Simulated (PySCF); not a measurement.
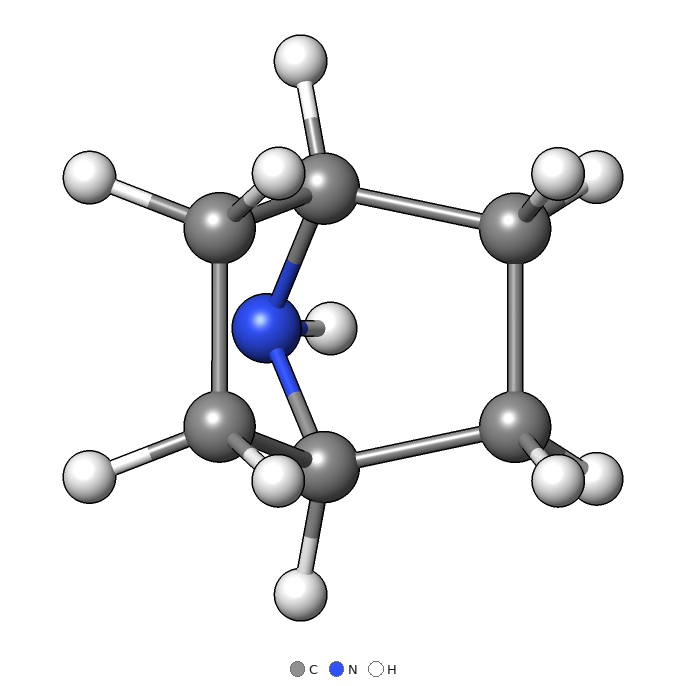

(Drawn from a calculation with PySCF.)

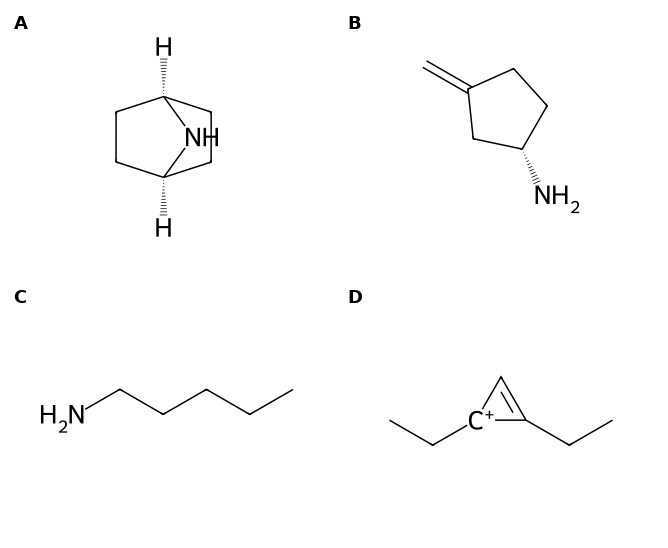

The first picture shows one of the molecules drawn in the second. Which?

A, `C1C[C@H]2CC[C@@H]1N2`.

Time and hardware: 4 timed runs behind this (inputs of 18 to 19 atoms) took 18 to 34 s of wall time each, on one thread (processor not recorded).
